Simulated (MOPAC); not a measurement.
# C5H7N (1-methylpyrrole) at AM1

What is the vertical ionisation energy of C5H7N (1-methylpyrrole) at AM1? 

Program for the calculation: MOPAC 23.2.5.

4 further runs of the same task are left out: 4 set aside as unsound or not needed.

### 1 The structure to begin with

C5H7N has 13 atoms, charge 0, and is taken as a singlet. SMILES: `Cn1cccc1`. The shape was relaxed beforehand at AM1.

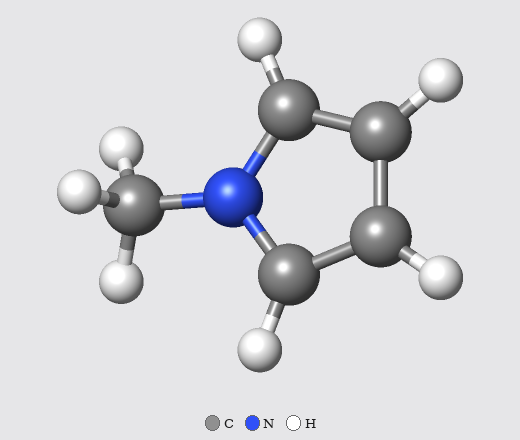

Viewed from a chosen angle; carbon grey, nitrogen blue, hydrogen white.

### 2 Vibrational wavenumbers at AM1

mol.mop reads:

```
AM1 THERMO(200,600,200) FORCE AUX(PRECISION=9) THREADS=1
C5H7N frequencies

C     -0.264338 +1    -0.810245 +1     1.679986 +1
N     -0.091021 +1    -0.211737 +1     0.399228 +1
C      0.431401 +1    -0.842682 +1    -0.731114 +1
C      0.492486 +1     0.091500 +1    -1.772913 +1
C     -0.003183 +1     1.336081 +1    -1.258169 +1
C     -0.351085 +1     1.122514 +1     0.081629 +1
H      0.668248 +1    -0.695056 +1     2.297743 +1
H     -0.485778 +1    -1.904313 +1     1.562381 +1
H     -1.116702 +1    -0.317055 +1     2.218641 +1
H      0.711149 +1    -1.895203 +1    -0.713237 +1
H      0.846568 +1    -0.091758 +1    -2.781919 +1
H     -0.093629 +1     2.268137 +1    -1.806003 +1
H     -0.763706 +1     1.809719 +1     0.819106 +1
```

The run is started by

```
mopac mol.mop
```

mol.out:

```text
MOPAC v23.2.5
AM1 CALCULATION RESULTS
[...]
           Empirical Formula: C5 H7 N  =    13 atoms
      MOLECULAR POINT GROUP   :   Cs
[...]
 DIPOLE           X         Y         Z       TOTAL
 POINT-CHG.    -1.996    -0.002     0.068     1.997
 HYBRID        -0.246     0.000    -0.005     0.246
 SUM           -2.242    -0.002     0.063     2.243
          GRADIENT NORM =   0.10391
[...]
          ZERO POINT ENERGY      69.920 KCAL/MOL
[...]
 FREQUENCY             6.08         C  1 -- H  7         +32.1% (999.0%)      0.0%
[...]
 FREQUENCY           148.99         C  1 -- N  2         +22.6% (350.9%)      0.0%
[...]
 FREQUENCY          3241.02         C  6 -- H 13         +47.1% ( 70.7%)    100.0%
[...]
 FREQUENCY          3247.88         C  3 -- H 10         +45.5% ( 69.7%)    100.0%
[...]
 FREQUENCY          3286.30         C  5 -- H 12         +47.3% ( 70.7%)    100.0%
[...]
 FREQUENCY          3293.78         C  4 -- H 11         +45.5% ( 69.6%)    100.0%
[...]
   TEMP. (K)   PARTITION FUNCTION   H.O.F.    ENTHALPY  HEAT CAPACITY ENTROPY
                                   KCAL/MOL   CAL/MOLE    CAL/K/MOL  CAL/K/MOL
 298.00  VIB.     0.1107D+03                  1841.2867    13.6959    15.5318
         ROT.     0.9990D+05                   888.2803     2.9808    25.8573
         INT.     0.1106D+08                  2729.5670    16.6767    41.3891
         TRA.     0.7063D+27                  1480.4672     4.9680    39.0920
         TOT.                       44.283    4210.0342    21.6447    80.4811
 200.00  VIB.     0.4077D+02                   805.9246     7.6904    11.3983
         ROT.     0.5493D+05                   596.1613     2.9808    24.6686
[...]
           FORCE CONSTANT IN CARTESIAN COORDINATES (Millidynes/A)
    ATOM   CHEMICAL       X               Y               Z
   NUMBER   SYMBOL  FORCE CONSTANT  FORCE CONSTANT  FORCE CONSTANT
      1       C       10.391851        8.454273        7.604868
      2       N       16.621608       11.924446        1.268616
      3       C       11.753655       13.978110        1.953165
      4       C       13.251556       10.860282        2.096015
      5       C       13.251269       10.853198        2.103386
      6       C       11.753902       13.984772        1.946255
      7       H        1.339601        0.632709        4.548623
      8       H        1.356536        3.539762        1.741094
      9       H        1.356708        3.750883        1.529801
     10       H        1.533778        5.042638        0.325621
[...]
 * JOB ENDED NORMALLY *
[...]
```

Run time: 0.24 s. Hardware: 1 thread of Arm Neoverse N1, shared host.

### 3 The doublet cation: the energy at AM1

mol.mop reads:

```
AM1 1SCF DISP CHARGE=1 UHF AUX(PRECISION=9) THREADS=1
C5H7N energy

C -0.264338 1 -0.810245 1 1.679986 1
N -0.091021 1 -0.211737 1 0.399228 1
C 0.431401 1 -0.842682 1 -0.731114 1
C 0.492486 1 0.091500 1 -1.772913 1
C -0.003183 1 1.336081 1 -1.258169 1
C -0.351085 1 1.122514 1 0.081629 1
H 0.668248 1 -0.695056 1 2.297743 1
H -0.485778 1 -1.904313 1 1.562381 1
H -1.116702 1 -0.317055 1 2.218641 1
H 0.711149 1 -1.895203 1 -0.713237 1
H 0.846568 1 -0.091758 1 -2.781919 1
H -0.093629 1 2.268137 1 -1.806003 1
H -0.763706 1 1.809719 1 0.819106 1
```

The run is started by

```
mopac mol.mop
```

mol.out:

```text
MOPAC v23.2.5
AM1 CALCULATION RESULTS
[...]
           Empirical Formula: C5 H7 N  =    13 atoms
      MOLECULAR POINT GROUP   :   Cs
[...]
     SCF FIELD WAS ACHIEVED
[...]
                              SUM =        232.28396 KCAL/MOL = FINAL HEAT OF FORMATION
          TOTAL ENERGY            =       -933.95701 EV
          ELECTRONIC ENERGY       =      -3664.26257 EV
          CORE-CORE REPULSION     =       2730.30555 EV
          COSMO AREA              =        125.46 SQUARE ANGSTROMS
          COSMO VOLUME            =        113.60 CUBIC ANGSTROMS
          IONIZATION POTENTIAL    =         15.132209 EV
          ALPHA SOMO LUMO (EV)    =        -15.132 -5.519
          BETA  SOMO LUMO (EV)    =        -15.380 -7.713
          NO. OF ALPHA ELECTRONS  =         16
          NO. OF BETA  ELECTRONS  =         15
          MOLECULAR WEIGHT        =         81.1170         POINT GROUP:  Cs
[...]
                             CARTESIAN COORDINATES
   1    C       -0.264338000    -0.810245000     1.679986000
   2    N       -0.091021000    -0.211737000     0.399228000
   3    C        0.431401000    -0.842682000    -0.731114000
   4    C        0.492486000     0.091500000    -1.772913000
   5    C       -0.003183000     1.336081000    -1.258169000
   6    C       -0.351085000     1.122514000     0.081629000
   7    H        0.668248000    -0.695056000     2.297743000
   8    H       -0.485778000    -1.904313000     1.562381000
   9    H       -1.116702000    -0.317055000     2.218641000
  10    H        0.711149000    -1.895203000    -0.713237000
  11    H        0.846568000    -0.091758000    -2.781919000
  12    H       -0.093629000     2.268137000    -1.806003000
  13    H       -0.763706000     1.809719000     0.819106000
[...]
              NET ATOMIC CHARGES AND DIPOLE CONTRIBUTIONS
  ATOM NO.   TYPE          CHARGE      No. of ELECS.   s-Pop       p-Pop
    1          C          -0.118181        4.1182     1.23707     2.88111
    2          N          -0.158560        5.1586     1.46581     3.69275
    3          C           0.100778        3.8992     1.27098     2.62825
    4          C          -0.119536        4.1195     1.24687     2.87267
    5          C          -0.119617        4.1196     1.24685     2.87276
    6          C           0.100751        3.8992     1.27098     2.62827
    7          H           0.135056        0.8649     0.86494
    8          H           0.138438        0.8616     0.86156
    9          H           0.138441        0.8616     0.86156
   10          H           0.229990        0.7700     0.77001
   11          H           0.221232        0.7788     0.77877
   12          H           0.221218        0.7788     0.77878
[...]
 DIPOLE           X         Y         Z       TOTAL
 POINT-CHG.    -0.040    -0.187     0.412     0.454
 HYBRID        -0.021    -0.061     0.128     0.143
 SUM           -0.061    -0.248     0.539     0.597
[...]
                    (S**2)  =    0.788015
[...]
 * JOB ENDED NORMALLY *
[...]
```

It took 0.04 s on 1 thread of Arm Neoverse N1, shared host.

### 4 Outcome

At AM1:

```
                                          quantity           value
                     run 2, AM1: heat of formation   44.3 kcal/mol
            run 2, AM1: lowest harmonic wavenumber          6 cm⁻¹
           run 2, AM1: highest harmonic wavenumber       3294 cm⁻¹
                     run 2, AM1: zero-point energy    292.5 kJ/mol
                      doublet cation: total energy    -34.32229 Eh
        doublet cation: HOMO energy (over α and β)       -15.13 eV
        doublet cation: LUMO energy (over α and β)        -7.71 eV
                 doublet cation: heat of formation  232.3 kcal/mol
                              doublet cation: ⟨S²⟩           0.788
vertical ionisation energy (to the doublet cation)        8.152 eV
```

Removing an electron at fixed nuclei costs 8.15 eV (188 kcal/mol). All 33 modes (run 2, AM1) are real, though the softest (6 cm⁻¹) is within numerical noise.
